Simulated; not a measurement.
# LiCaCl3 (model cell, started as cubic perovskite with Ca in the octahedra): a soft mode frozen in, part 2 of 3

Which phase does LiCaCl3 (model cell, started as cubic perovskite with Ca in the octahedra) fall into along its unstable mode, and how much energy does it gain?

DFT PBEsol, scalar-relativistic, plane waves, PAW; PAW set soft_1.

So far, highest frequency on the path or at a solved wavevector (cm⁻¹): step 2 (phonons on a q mesh) 361. Also lowest frequency on the path (cm⁻¹): step 2 -181.

The structure was built from a prototype and need not be the compound's stable phase.

### 6. Relaxing from the distorted cell

Starting from the lowest point found, all atoms and the cell are let go, so that strain and other modes of the same symmetry can join in.

input.yaml reads:

```yaml
crystal:
  lattice:
    - [5.2669287819, 0.0, 0.0]
    - [0.0, 5.2669287819, 0.0]
    - [0.0, 0.0, 5.2669287819]
  atoms:
    - { symbol: Li, position: [0.065770808, -0.065770808, -0.065770808] }
    - { symbol: Ca, position: [0.5011617764, 0.4988382236, 0.4988382236] }
    - { symbol: Cl, position: [0.4927220277, 0.5072779723, -0.0003666333] }
    - { symbol: Cl, position: [0.4927220277, -0.0003666333, 0.5072779723] }
    - { symbol: Cl, position: [0.0003666333, 0.5072779723, 0.5072779723] }
kpoints:
  mp_grid: { grid: [4, 4, 4] }
hamiltonian:
  xc: pbesol
  pseudopotentials: { kind: paw, paw: { folder: soft_1 }, xc_functional: pbe }
scf:
  occupations: { method: fixed }
output:
  forces: true
  stress: true
  eigenvalues: true
  write_density: true
  write_potential: true
  elf: true
  volumetric_format: npy
relax:
  adjacent_minimum: "off"
  f_tol: 0.002
  max_steps: 120
  cell: { stress_tol: 0.03 }
```

The run is started by

```
$ dft run input.yaml --threads 4 --pin off --max-ram 16384MiB --backend cpu --events-out ev --progress --plain --runs-dir out
```

Numbers of over 12 decimals in the logs are rounded to 6 here.

The program printed:

```text
[...]
Crystal: 5 atoms, lattice volume = 146.107 Å³
Basis set: ecut = 420 eV, 2897 PW (Γ), exchange–correlation on 72×72×72 points (8 copies of the dense FFT grid, shifted against one another)
Bands: 22, of which v1, the nominal top of the filled ones, is band 17 counted from 1 (16 counted from 0)
Symmetry: 6 space group operations
[...]
k-points: 13 of 64 (time reversal used)
[...]
SCF iter   1: F=—  HF=-5191.688508 eV  |F-HF|=—  |Δ(HF+E_count)|=         —  Δρ=5.36e-2  dr2=9.10e0  ethr=3.10e-3  ⟨swp⟩=6.1  Hψ=1514  notcnv=0  defer=38
[...]
SCF iter   9: F=-5188.647614 eV  HF=-5188.647614 eV  |F-HF|=8.45e-8  |Δ(HF+E_count)|=   1.34e-6  Δρ=5.30e-6  dr2=4.72e-8  ethr=2.94e-10  ⟨swp⟩=19.5  Hψ=3205  notcnv=0
SCF 1 converged in 9 iterations: F = -5188.647614 eV  dr2 = 4.72e-8
[...]
relax step   1: F+E_penalty+E_count = -5188.64761396 eV  Δ(F+E_penalty+E_count) = +0.000e0 eV  max|allowed force component| = 2.732e-1 eV/Å  Δτ_max = 0.0000 Å  P = +0.019 GPa  Ω = 146.107 Å³  (9 SCF iters, dr2 threshold 1.00e-7 eV, accepted)
Crystal: 5 atoms, lattice volume = 147.227 Å³
Basis set: ecut = 420 eV, 2909 PW (Γ), exchange–correlation on 72×72×72 points (8 copies of the dense FFT grid, shifted against one another)
[...]
iter 1 solved again at ethr=8.82e-5 eV; its pass at ethr=3.10e-3 eV (dr2=3.00e-2 eV) is discarded
[...]
SCF iter   6: F=-5188.814193 eV  HF=-5188.814193 eV  |F-HF|=4.49e-8  |Δ(HF+E_count)|=   1.63e-6  Δρ=6.35e-6  dr2=9.79e-8  ethr=1.47e-9  ⟨swp⟩=18.5  Hψ=3107  notcnv=0
SCF 2 converged in 6 iterations: F = -5188.814193 eV  dr2 = 9.79e-8
relax step   2: F+E_penalty+E_count = -5188.81419309 eV  Δ(F+E_penalty+E_count) = -1.666e-1 eV  max|allowed force component| = 3.708e-1 eV/Å  Δτ_max = 0.1968 Å  P = -0.127 GPa  Ω = 147.227 Å³  energy of the carried Pulay correction = -1.596e-5 eV  (6 SCF iters, dr2 threshold 5.00e-7 eV, accepted)
Crystal: 5 atoms, lattice volume = 147.360 Å³
[...]
SCF iter   6: F=-5189.020969 eV  HF=-5189.020969 eV  |F-HF|=9.25e-8  |Δ(HF+E_count)|=   1.86e-6  Δρ=1.11e-5  dr2=2.00e-7  ethr=1.47e-9  ⟨swp⟩=19.2  Hψ=3147  notcnv=0
SCF 3 converged in 6 iterations: F = -5189.020969 eV  dr2 = 2.00e-7
relax step   3: F+E_penalty+E_count = -5189.02096865 eV  Δ(F+E_penalty+E_count) = -2.068e-1 eV  max|allowed force component| = 4.162e-1 eV/Å  Δτ_max = 0.1955 Å  P = -0.009 GPa  Ω = 147.360 Å³  energy of the carried Pulay correction = -1.785e-5 eV  (6 SCF iters, dr2 threshold 5.00e-7 eV, accepted)
[... from here on, the SCF cycles and remarks between the steps are left out ...]
relax step   4: F+E_penalty+E_count = -5189.21688627 eV  Δ(F+E_penalty+E_count) = -1.959e-1 eV  max|allowed force component| = 3.453e-1 eV/Å  Δτ_max = 0.1959 Å  P = +0.298 GPa  Ω = 147.400 Å³  energy of the carried Pulay correction = -1.841e-5 eV  (6 SCF iters, dr2 threshold 5.00e-7 eV, accepted)
relax step   5: F+E_penalty+E_count = -5189.34092191 eV  Δ(F+E_penalty+E_count) = -1.240e-1 eV  max|allowed force component| = 1.349e-1 eV/Å  Δτ_max = 0.1964 Å  P = +0.476 GPa  Ω = 149.521 Å³  energy of the carried Pulay correction = -4.827e-5 eV  (6 SCF iters, dr2 threshold 5.00e-7 eV, accepted)
relax step   6: F+E_penalty+E_count = -5189.36470540 eV  Δ(F+E_penalty+E_count) = -2.378e-2 eV  max|allowed force component| = 1.248e-1 eV/Å  Δτ_max = 0.1948 Å  P = -0.093 GPa  Ω = 156.609 Å³  energy of the carried Pulay correction = -1.450e-4 eV  (6 SCF iters, dr2 threshold 5.00e-7 eV, accepted)
relax step   7: F+E_penalty+E_count = -5189.38001667 eV  Δ(F+E_penalty+E_count) = -1.531e-2 eV  max|allowed force component| = 1.804e-2 eV/Å  Δτ_max = 0.0555 Å  P = +0.206 GPa  Ω = 154.628 Å³  energy of the carried Pulay correction = -1.185e-4 eV  (5 SCF iters, dr2 threshold 5.00e-7 eV, accepted)
relax step   8: F+E_penalty+E_count = -5189.38209190 eV  Δ(F+E_penalty+E_count) = -2.075e-3 eV  max|allowed force component| = 3.045e-2 eV/Å  Δτ_max = 0.0542 Å  P = -0.165 GPa  Ω = 157.029 Å³  energy of the carried Pulay correction = -1.506e-4 eV  (6 SCF iters, dr2 threshold 2.75e-7 eV, accepted)
relax step   9: F+E_penalty+E_count = -5189.38122884 eV  Δ(F+E_penalty+E_count) = +8.631e-4 eV  max|allowed force component| = 5.879e-2 eV/Å  Δτ_max = 0.0317 Å  P = -0.116 GPa  Ω = 155.524 Å³  energy of the carried Pulay correction = -1.305e-4 eV  (6 SCF iters, dr2 threshold 1.56e-7 eV, rejected (line search))
relax step  10: F+E_penalty+E_count = -5189.38446810 eV  Δ(F+E_penalty+E_count) = -2.376e-3 eV  max|allowed force component| = 7.654e-3 eV/Å  Δτ_max = 0.0154 Å  P = -0.038 GPa  Ω = 155.949 Å³  energy of the carried Pulay correction = -1.362e-4 eV  (9 SCF iters, accepted)
relax step  11: F+E_penalty+E_count = -5189.38465382 eV  Δ(F+E_penalty+E_count) = -1.857e-4 eV  max|allowed force component| = 3.707e-4 eV/Å  Δτ_max = 0.0058 Å  P = -0.004 GPa  Ω = 155.638 Å³  energy of the carried Pulay correction = -1.321e-4 eV  (6 SCF iters, dr2 threshold 4.40e-9 eV, accepted)
Basis set: ecut = 420 eV, 3011 PW (Γ), exchange–correlation on 80×80×80 points (8 copies of the dense FFT grid, shifted against one another)
[...]
SCF iter   7: F=-5189.384834 eV  HF=-5189.384834 eV  |F-HF|=1.09e-11  |Δ(HF+E_count)|=  5.18e-11  Δρ=1.61e-8  dr2=5.24e-13  ethr=1.00e-12  ⟨swp⟩=17.0  Hψ=2396  notcnv=0
SCF 12 converged in 7 iterations: F = -5189.384834 eV  dr2 = 5.24e-13
relax step  12: F+E_penalty+E_count = -5189.38483386 eV  Δ(F+E_penalty+E_count) = -1.800e-4 eV  max|allowed force component| = 3.381e-4 eV/Å  Δτ_max = 0.0000 Å  P = -0.003 GPa  Ω = 155.638 Å³  stress off target by 5.88e-3 GPa  SCF on the basis re-selected at this cell (its energy is not comparable with the rows above)  (7 SCF iters)
basis re-selected at this cell: Δ(F+E_penalty+E_count) = -1.800e-4 eV, ΔP = +0.001 GPa vs the last step (what re-selecting the basis moved, of the pressure what is left beyond the Pulay correction that the steps carried, after the strain that the cell walked since its last selection, with what the two solves' SCF thresholds leave and, on support functions, any second-order correction that the steps lacked; it is no measure of the basis error at this ecutwfc). The dense FFT grid was sized anew with the basis: this SCF ran on 40×40×40 points, the steps before it on 36×36×36, so part of this shift can come from that change (see relax.cell in the input reference). [rest of the remark cut]
WARN: The input density's exchange-correlation potential varies sharply where the density is thin. Do not read a vacuum level from v_tot or v_xc, or from such a field of the output density. On a cell that repeats whose density bears no net charge and no dipole along the vacuum's axis use v_es (v_loc + v_h of the components); under efield.dipole_correction with no amplitude use v_es + v_field, which holds any external [...]
SCF converged after 7 iterations
Free energy (F): -5189.384834 eV
[...]
Internal energy: -5189.384834 eV  (E = F + TS)
E sigma→0 (E₀):  -5189.384834 eV
Fermi energy:    -0.231690 eV
[...]
--- Forces (eV/Å), atoms counted from 1 ---
  atom   1  Li     0.00008254    -0.00008254    -0.00008254
  atom   2  Ca    -0.00033807     0.00033807     0.00033807
  atom   3  Cl     0.00029290    -0.00029290     0.00033011
  atom   4  Cl     0.00029290     0.00033011    -0.00029290
  atom   5  Cl    -0.00033011    -0.00029290    -0.00029290
  max |Σ_I F_I| component: 1.69e-7 eV/Å
--- Stress (GPa, compression-positive) ---
       -0.002833      -0.003042      -0.003042
       -0.003042      -0.002833       0.003042
       -0.003042       0.003042      -0.002833
  P = ⅓ Tr σ = -0.0028 GPa (-0.028 kbar)
--- Band table (eV; the first three rows and the last of 13) ---
  k-point 0: bands = [... 13 lower, -0.9621, -0.6428, -0.6428, -0.6040, 4.6671, 5.3908, 5.4040, 5.4040, ... 1 higher]
  k-point 1: bands = [... 13 lower, -1.1910, -0.8210, -0.7850, -0.6290, 5.0995, 5.4491, 5.6819, 5.8101, ... 1 higher]
  k-point 2: bands = [... 13 lower, -1.3686, -0.9530, -0.8825, -0.6371, 5.3887, 5.8961, 6.2080, 6.3002, ... 1 higher]
  k-point 12: bands = [... 13 lower, -1.7205, -0.5584, -0.5584, -0.2317, 5.9463, 6.8474, 6.8474, 6.8557, ... 1 higher]
--- Relaxed structure (11 steps of the walk, 10 accepted, 1 SCFs on fresh bases) ---
  F+E_penalty+E_count = -5189.38483386 eV   max|allowed force component| = 3.381e-4 eV/Å   (the final SCF, on the basis selected at the relaxed cell)
  cell:  # Å, volume = 155.6376 Å³
    - [5.382458, -0.136744, -0.136744]
    - [-0.136744, 5.382458, 0.136744]
    - [-0.136744, 0.136744, 5.382458]
  atoms:
    - { symbol: Li, position: [0.170491, -0.170491, -0.170491] }
    - { symbol: Ca, position: [0.491188, 0.508812, 0.508812] }
    - { symbol: Cl, position: [0.452328, 0.547672, 0.013591] }
    - { symbol: Cl, position: [0.452328, 0.013591, 0.547672] }
    - { symbol: Cl, position: [-0.013591, 0.547672, 0.547672] }
```

The job ended after 18 s (4 threads of Arm Neoverse V1, shared host; peak memory 0.42 GiB).

Relaxation path:

```
step  energy less that of the first step (eV)  largest force component (eV/Å)  pressure (GPa)  volume (Å³)
   1                                   0.0000                          0.2732            0.02       146.11
   2                                  -0.1666                          0.3708           -0.13       147.23
   3                                  -0.3734                          0.4162           -0.01       147.36
   4                                  -0.5693                          0.3453            0.30       147.40
   5                                  -0.6933                          0.1349            0.48       149.52
   6                                  -0.7171                          0.1248           -0.09       156.61
   7                                  -0.7324                          0.0180            0.21       154.63
   8                                  -0.7345                          0.0304           -0.17       157.03
   9                                  -0.7336                          0.0588           -0.12       155.52
  10                                  -0.7369                          0.0077           -0.04       155.95
  11                                  -0.7370                          0.0004            0.00       155.64
 12*                                  -0.7372                          0.0003            0.00       155.64
```

Relaxation steps marked * repeat the geometry before them on a plane-wave basis chosen anew for their cell, so energy and pressure can jump there. Relaxation step 9 was tried and not accepted.

Forces are held to the 6 operations that the run works with; a distortion that breaks them can't arise in this run.

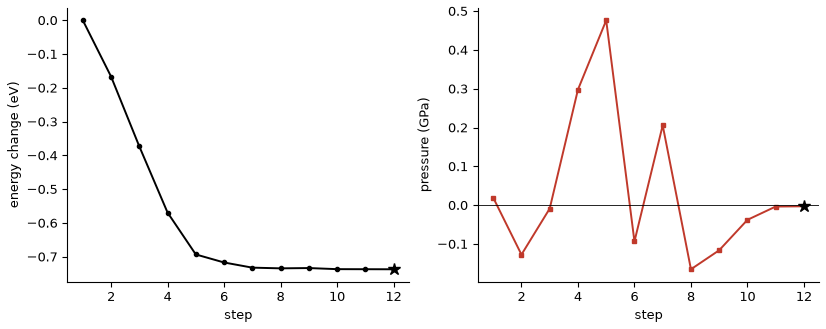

Energy and pressure along the relaxation. Stars mark steps on a basis chosen anew.

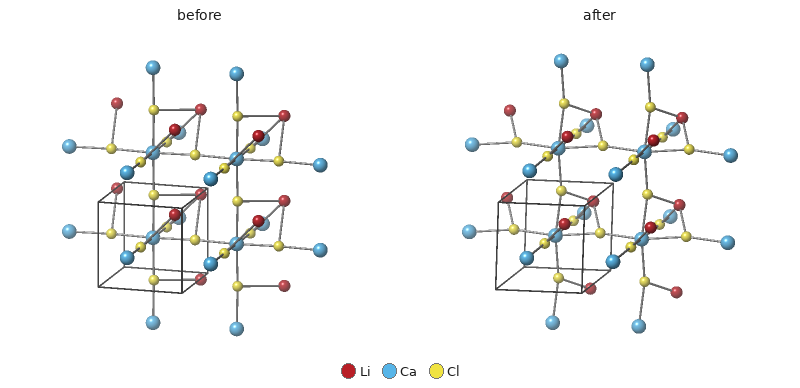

The structure before and after the relaxation, drawn at the same scale.

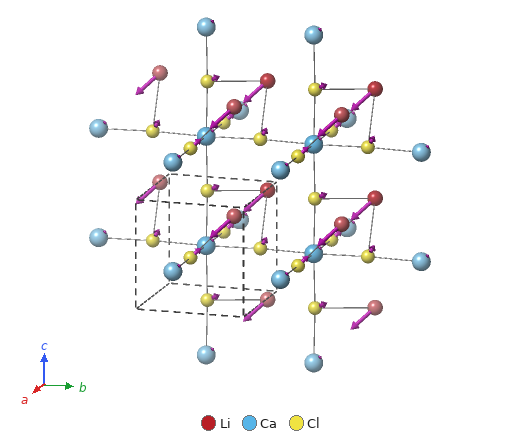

Displacements in the relaxation, exaggerated, measured against the changing cell; the longest in the cell stands for 1.03 Å. 1×2×2 cells are drawn. Some periodic images of atoms are drawn too.

```
conventional cell, symmetrised  before  after  change
                         a (Å)   7.449  7.419  -0.4 %
                         b (Å)   7.449  7.419  -0.4 %
                         c (Å)   9.123  9.796  +7.4 %
              volume (Å³/atom)   29.22  31.13  +6.5 %
```

The atoms that moved most (Å, as changes of fractional coordinates times the final cell):

```
atom      dx      dy      dz  length
 Li1   0.592  -0.592  -0.592   1.026
 Cl3  -0.225   0.225   0.086   0.329
 Cl4  -0.225   0.086   0.225   0.329
 Cl5  -0.086   0.225   0.225   0.329
 Ca2  -0.056   0.056   0.056   0.098
```

The relaxed structure:

```xyz
5
Lattice="5.3825 -0.1367 -0.1367 -0.1367 5.3825 0.1367 -0.1367 0.1367 5.3825" Properties=species:S:1:pos:R:3 pbc="T T T"
Li    0.9643   -0.9643   -0.9643
Ca    2.5046    2.7411    2.7411
Cl    2.3579    2.8878    0.0862
Cl    2.3579    0.0862    2.8878
Cl   -0.2229    3.0246    3.0246
```

This step gave:

```
pressure          : -0.002833 GPa
gap on the k-mesh : 4.899 eV
volume per atom   : 31.13 Å³
```

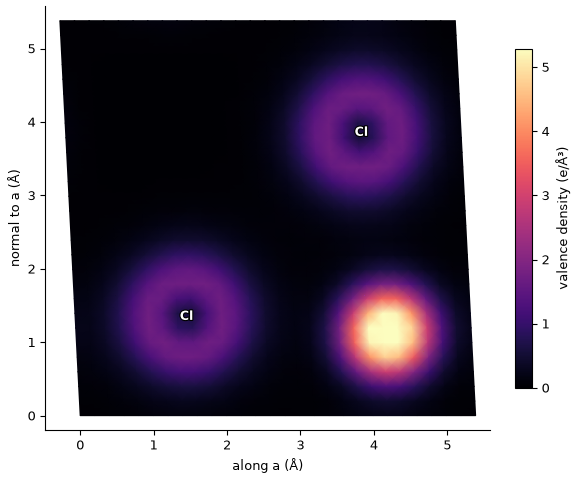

Valence density in the ac plane at fractional y = 0.548, with atoms of Cl within 0.2 Å of it. It is the smooth field of the valence electrons, not physical close to the nuclei. The map starts off the cell's origin, so that atoms lie inside it.

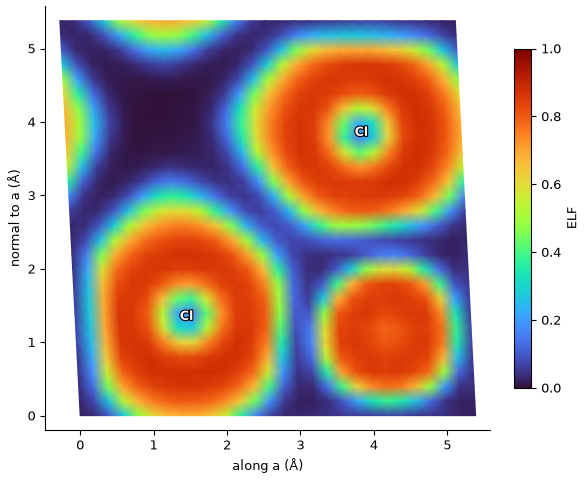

ELF in the ac plane at fractional y = 0.548, with atoms of Cl within 0.2 Å of it. It is the smooth field of the valence electrons, not physical close to the nuclei. The map starts off the cell's origin, so that atoms lie inside it.

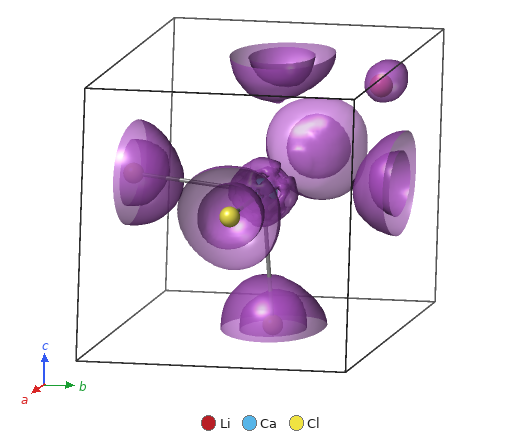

Surface of ELF = 0.85. Bonds to atoms that aren't drawn are left out.

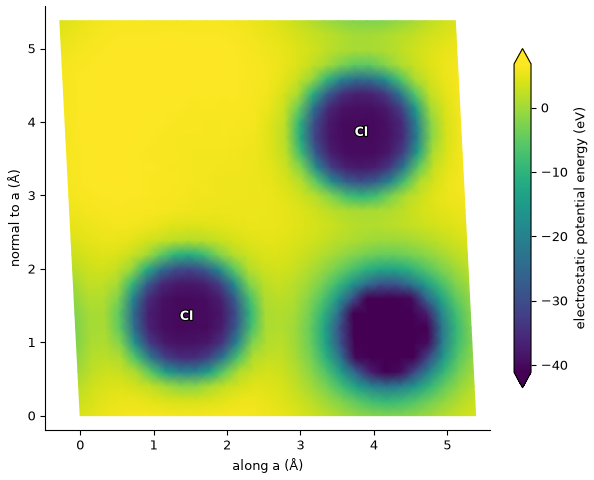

Electrostatic potential energy in the ac plane at fractional y = 0.548, with atoms of Cl within 0.2 Å of it. With pseudopotentials it is smooth inside the atoms' cores, unlike the true potential. The map starts off the cell's origin, so that atoms lie inside it.

The distorted start has space group R3m; the relaxation ends in R3m.

### 7. The new phase in its own primitive cell

The relaxed structure is symmetrised, reduced to its primitive cell and relaxed tightly, as its phonons need.

input.yaml reads:

```yaml
crystal:
  lattice:
    - [3.7092797615, 2.1415536688, 3.2654623672]
    - [-3.7092797615, 2.1415536688, 3.2654623672]
    - [0.0, -4.2831073376, 3.2654623672]
  atoms:
    - { symbol: Li, position: [0.1704912462, 0.1704912462, 0.1704912462] }
    - { symbol: Ca, position: [0.4911878684, 0.4911878684, 0.4911878684] }
    - { symbol: Cl, position: [0.4523277292, 0.9864087001, 0.4523277292] }
    - { symbol: Cl, position: [0.9864087001, 0.4523277292, 0.4523277292] }
    - { symbol: Cl, position: [0.4523277292, 0.4523277292, 0.9864087001] }
kpoints:
  mp_grid: { grid: [6, 6, 6] }
hamiltonian:
  xc: pbesol
  pseudopotentials: { kind: paw, paw: { folder: soft_1 }, xc_functional: pbe }
scf:
  occupations: { method: fixed }
output:
  forces: true
  stress: true
  eigenvalues: true
relax:
  adjacent_minimum: "off"
  f_tol: 0.001
  max_steps: 60
  cell: { stress_tol: 0.01 }
```

The program printed:

```text
[...]
Crystal: 5 atoms, lattice volume = 155.638 Å³
Basis set: ecut = 420 eV, 3011 PW (Γ), exchange–correlation on 80×80×80 points (8 copies of the dense FFT grid, shifted against one another)
Bands: 22, of which v1, the nominal top of the filled ones, is band 17 counted from 1 (16 counted from 0)
Symmetry: 6 space group operations
[...]
k-points: 32 of 216 (time reversal used)
[...]
cell:  # Å, volume = 155.6196 Å³
    - [3.708806, 2.141280, 3.265920]
    - [-3.708806, 2.141280, 3.265920]
    - [0, -4.282560, 3.265920]
  atoms:
    - { symbol: Li, position: [0.170524, 0.170524, 0.170524] }
    - { symbol: Ca, position: [0.491130, 0.491130, 0.491130] }
    - { symbol: Cl, position: [0.452363, 0.986364, 0.452363] }
    - { symbol: Cl, position: [0.986364, 0.452363, 0.452363] }
    - { symbol: Cl, position: [0.452363, 0.452363, 0.986364] }
[key lines of the parts left out:]
SCF converged after 10 iterations
Free energy (F): -5189.384939 eV
Fermi energy:    -0.231217 eV
P = ⅓ Tr σ = -0.0004 GPa (-0.004 kbar)
```

Elapsed: 21 s, on 4 threads; peak memory 0.46 GiB.

Little changed from the start: no atom moved by 0.005 Å and no cell edge by 0.1 %.

This step gave:

| Item | Value |
| --- | --- |
| pressure | -4.22e-4 GPa |
| volume per atom | 31.12 Å³ |
| direct gap on mesh | 5.271 eV |

The largest force component left is 0.38 meV/Å and the pressure is 0.000 GPa, within the tolerances set. The cell now holds 31.12 Å³/atom.

(Continued in part 3 of 3.)

[Logs are printed without paths, hosts, clocks, repeated set-up lines and the standing remarks that a program may print on its own settings, such as how far it seeks lower states.]

[Hosts, paths, dates, database ids (printed as entryN), source tags and the programs' standing remarks are cut or masked in the printed files.]
